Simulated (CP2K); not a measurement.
# BHClO (SMILES [O]BCl): PM6

What is the energy change on altering one bond length of BHClO at PM6? 

The calculation is run with CP2K 2026.2.

2 further runs of the same task are left out: 2 set aside as unsound or not needed.

## Step 1: Starting point

The species is BHClO (4 atoms), meant as a doublet with charge 0. As SMILES, `[O]BCl`. The coordinates come from a GFN2-xTB relaxation.

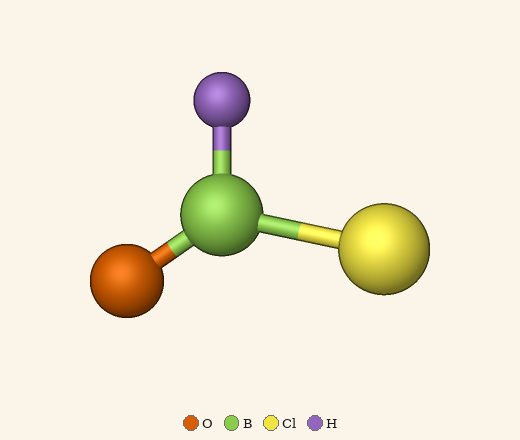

Viewed from a chosen angle; oxygen orange, boron green, chlorine yellow, hydrogen purple.

## Step 2: The energy at PM6

Input file job.inp:

```
&GLOBAL
    PROJECT_NAME job
    RUN_TYPE ENERGY
    PRINT_LEVEL MEDIUM
&END GLOBAL

&FORCE_EVAL
    METHOD Quickstep
    &DFT
        CHARGE 0
        MULTIPLICITY 2
        UKS T
        # Quickstep
        &QS
            METHOD PM6
            EPS_DEFAULT 1.0E-10
            &SE
                &COULOMB
                    CUTOFF [angstrom] 50
                    RC_RANGE [angstrom] 0
                &END COULOMB
                &EXCHANGE
                    CUTOFF [angstrom] 50
                    RC_RANGE [angstrom] 0
                &END EXCHANGE
            &END SE
        &END QS
        # isolated system
        &POISSON
            PERIODIC NONE
            POISSON_SOLVER ANALYTIC
        &END POISSON
        &SCF
            SCF_GUESS ATOMIC
            EPS_SCF 1.0E-06
            MAX_SCF 30
            &OT ON
                MINIMIZER DIIS
                PRECONDITIONER FULL_ALL
            &END OT
            &OUTER_SCF
                EPS_SCF 1.0E-06
                MAX_SCF 5
            &END OUTER_SCF
        &END SCF
        # extra output
        &PRINT
            &MOMENTS
                PERIODIC F
                REFERENCE COM
                MAX_MOMENT 1
            &END MOMENTS
            &MO_CUBES
                NLUMO 1
                NHOMO -1
                WRITE_CUBE F
            &END MO_CUBES
            &HIRSHFELD OFF
            &END HIRSHFELD
        &END PRINT
    &END DFT
    # atoms, cell and kinds
    &SUBSYS
        &CELL
            ABC [angstrom] 18.7 17.8 17.1
            PERIODIC NONE
        &END CELL
        &COORD
            O      1.349990     0.083870    -0.377740
            B      0.179990    -0.041960    -0.011910
            Cl    -1.326080     0.882330    -0.325650
            H     -0.203900    -0.924240     0.715300
        &END COORD
        &TOPOLOGY
            &CENTER_COORDINATES
            &END CENTER_COORDINATES
        &END TOPOLOGY
    &END SUBSYS
&END FORCE_EVAL
```

Run with:

```bash
$ OMP_NUM_THREADS=1 cp2k.psmp -i job.inp > job.out 2>&1
```

Output:

```text
CP2K| version string:                                       CP2K version 2026.2
[...]
 GLOBAL| Method name                                                        CP2K
[...]
 GLOBAL| Run type                                                         ENERGY
[...]
                             - Atoms:                                          4
[...]
                             - Spherical basis functions:                     18
[...]
 Number of electrons:                                                          9
[...]
     1 OT DIIS     0.15E+00    0.0     0.14540408       -21.1219157096 -2.11E+01
[...]
     4 OT DIIS     0.15E+00    0.0     0.00000071       -22.5989707918 -5.92E-10
  *** SCF run converged in     4 steps ***
  Core-core repulsion energy [eV]:                            573.72578713953169
  Core Hamiltonian energy [eV]:                              -990.67163536860835
  Two-electron integral energy [eV]:                         -396.00684150135169
  Electronic energy [eV]:                                   -1188.67505611928414
  Total energy [eV]:                                         -614.94926897975245
  Atomic reference energy [eV]:                               612.80394862119340
  Heat of formation [kcal/mol]:                               -49.47226666297705
[...]
 SE_DIPOLE| Moment [Debye]          0.69916831       1.23247040      -1.05442402
 SE_DIPOLE| Derivative [a.u.]       0.00000000       0.00000000       0.00000000
 *** WARNING in qs_scf_post_se.F:140 :: Printing of MO cube files not ***
 *** implemented for Semi-Empirical method.                           ***
 ENERGY| Total FORCE_EVAL ( QS ) energy [hartree]            -22.598970791835967
[...]
```

Run time: 1.2 s. Hardware: 1 thread of AMD EPYC 9R45 (Zen 5), shared host; peak memory 0.19 GiB.

## Step 3: The distorted shape, same level

Input file job.inp:

```
&FORCE_EVAL
   METHOD QS
   &DFT
      CHARGE 0
      MULTIPLICITY 2
      LSD T
      &QS
         METHOD PM6
         EPS_DEFAULT 1.0E-10
         &SE
            &COULOMB
               CUTOFF [angstrom] 50
               RC_RANGE [angstrom] 0
            &END COULOMB
            &EXCHANGE
               CUTOFF [angstrom] 50
               RC_RANGE [angstrom] 0
            &END EXCHANGE
         &END SE
      &END QS
      &POISSON
         PERIODIC NONE
         POISSON_SOLVER ANALYTIC
      &END POISSON
      &SCF
         SCF_GUESS ATOMIC
         EPS_SCF 1.0E-06
         MAX_SCF 30
         &OT ON
            MINIMIZER DIIS
            PRECONDITIONER FULL_ALL
         &END OT
         &OUTER_SCF
            EPS_SCF 1.0E-06
            MAX_SCF 5
         &END OUTER_SCF
      &END SCF
      &PRINT
         &MOMENTS
            PERIODIC F
            REFERENCE COM
            MAX_MOMENT 1
         &END MOMENTS
         &MO_CUBES
            NLUMO 1
            NHOMO -1
            WRITE_CUBE F
         &END MO_CUBES
         &HIRSHFELD OFF
         &END HIRSHFELD
      &END PRINT
   &END DFT
   &SUBSYS
      &CELL
         ABC [angstrom] 19.1 17.8 17.2
         PERIODIC NONE
      &END CELL
      &COORD
         O      1.759484     0.127910    -0.505779
         B      0.179990    -0.041960    -0.011910
         Cl    -1.326080     0.882330    -0.325650
         H     -0.203900    -0.924240     0.715300
      &END COORD
      &TOPOLOGY
         &CENTER_COORDINATES
         &END CENTER_COORDINATES
      &END TOPOLOGY
   &END SUBSYS
&END FORCE_EVAL

&GLOBAL
   PROJECT job
   RUN_TYPE ENERGY
   PRINT_LEVEL MEDIUM
&END GLOBAL
```

Run with:

```bash
$ OMP_NUM_THREADS=1 cp2k.psmp -i job.inp -o job.out
```

Output:

```text
CP2K| version string:                                       CP2K version 2026.2
[...]
 GLOBAL| Method name                                                        CP2K
[...]
 GLOBAL| Run type                                                         ENERGY
[...]
                             - Atoms:                                          4
[...]
                             - Spherical basis functions:                     18
[...]
 Number of electrons:                                                          9
[...]
     1 OT DIIS     0.15E+00    0.0     0.12228720       -21.2881093281 -2.13E+01
[...]
     5 OT DIIS     0.15E+00    0.0     0.00000057       -22.5279362938 -5.31E-10
  *** SCF run converged in     5 steps ***
  Core-core repulsion energy [eV]:                            522.22614643706493
  Core Hamiltonian energy [eV]:                              -981.28633871586146
  Two-electron integral energy [eV]:                         -307.91225941331692
  Electronic energy [eV]:                                   -1135.24246842252001
  Total energy [eV]:                                         -613.01632198545497
  Atomic reference energy [eV]:                               612.80394862119340
  Heat of formation [kcal/mol]:                                -4.89744651279945
[...]
 SE_DIPOLE| Moment [Debye]          0.28464537       0.83697909      -0.67158784
 SE_DIPOLE| Derivative [a.u.]       0.00000000       0.00000000       0.00000000
 *** WARNING in qs_scf_post_se.F:140 :: Printing of MO cube files not ***
 *** implemented for Semi-Empirical method.                           ***
 ENERGY| Total FORCE_EVAL ( QS ) energy [hartree]            -22.527936293756525
[...]
```

Wall time 1.6 s (1 thread of AMD EPYC 9R45 (Zen 5), shared host); peak memory 0.19 GiB.

## Step 4: Summary of results

At PM6:

```
                                                         quantity           value
                                        first shape: total energy    -22.59897 Eh
                                       first shape: dipole moment          1.77 D
                                   first shape: heat of formation  -49.5 kcal/mol
                                    distorted shape: total energy    -22.52794 Eh
                                   distorted shape: dipole moment          1.11 D
                               distorted shape: heat of formation   -4.9 kcal/mol
energy change with the O1–B2 bond stretched from 1.232 to 1.664 Å        1.933 eV
```

In words: With the O1–B2 bond stretched from 1.232 to 1.664 Å the energy rises by 1.93 eV (45 kcal/mol). The first shape isn't relaxed at this level, so the change isn't measured from a minimum.
